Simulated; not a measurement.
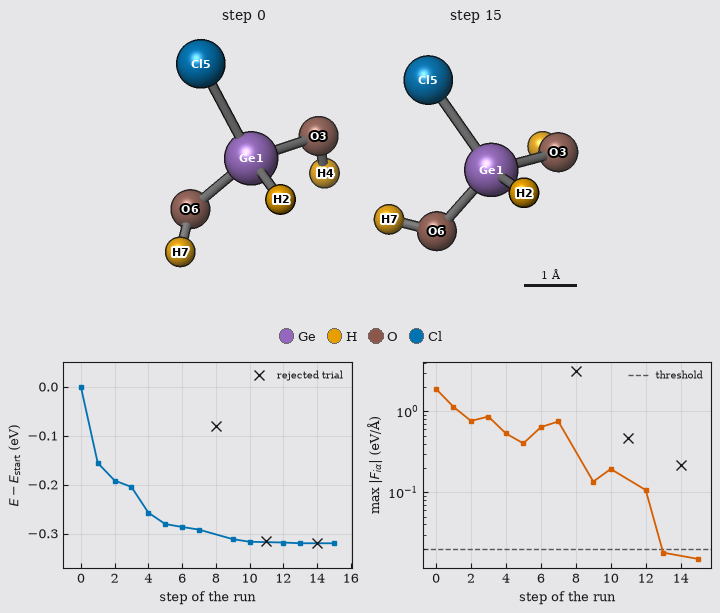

First and last geometry of a relaxation of GeH3O2Cl, with the history of the run. The picture is a ball-and-stick view, seen at a tilt.

The run prepares the start of a later molecular dynamics calculation, from a guessed geometry.

The calculation used RKS PBE0/def2-SVP. (no spin polarisation; force threshold 0.02 eV/Å; at most 40 steps)

Question: Read the history and describe the run.

Answer: It converged. The energy falls by 0.320 eV in 12 accepted moves (15 points after the start). Largest force component: 1.9 eV/Å at the start, 0.015 eV/Å at the end. The line search rejected the trial steps at points 8, 11, 14 of the run, counted from 0. The forces were under the threshold at step 13 (counted from 0), but the run went on from there. H7 moves most after the best rigid fit: 0.81 Å. By element the largest moves are H 0.81 Å, O 0.56 Å, Cl 0.46 Å, Ge 0.30 Å. Near-neighbour distances that change, for instance: Ge1–Cl5 2.218 → 2.164 Å, O3–H4 1.010 → 0.965 Å, Ge1–H2 1.550 → 1.523 Å, Ge1–O3 1.770 → 1.754 Å. Bond angles that change, for instance: H2–Ge1–O6 109.5° → 114.7°, Cl5–Ge1–O6 109.5° → 105.6°, Ge1–O3–H4 109.5° → 112.8°. Among other motions, groups turn about Ge1–O6 by about 95°, Ge1–O3 by about 75°. Cost: 41 s on 1 thread of Intel(R) Xeon(R) 6975P-C (Granite Rapids), on a shared host, peak memory 0.22 GiB.

| step | E − E(0), eV | largest force component, eV/Å | note |
| --- | --- | --- | --- |
| 0 | 0.0000 | 1.8997 |  |
| 1 | -0.1558 | 1.1401 |  |
| 2 | -0.1916 | 0.7634 |  |
| 3 | -0.2049 | 0.8632 |  |
| 4 | -0.2572 | 0.5343 |  |
| 5 | -0.2806 | 0.4026 |  |
| 6 | -0.2866 | 0.6388 |  |
| 7 | -0.2920 | 0.7522 |  |
| 8 | -0.0794 | 3.1489 | rejected |
| 9 | -0.3115 | 0.1357 |  |
| 10 | -0.3169 | 0.1942 |  |
| 11 | -0.3160 | 0.4732 | rejected |
| 12 | -0.3184 | 0.1067 |  |
| 13 | -0.3199 | 0.0179 |  |
| 14 | -0.3194 | 0.2189 | rejected |
| 15 | -0.3200 | 0.0150 |  |
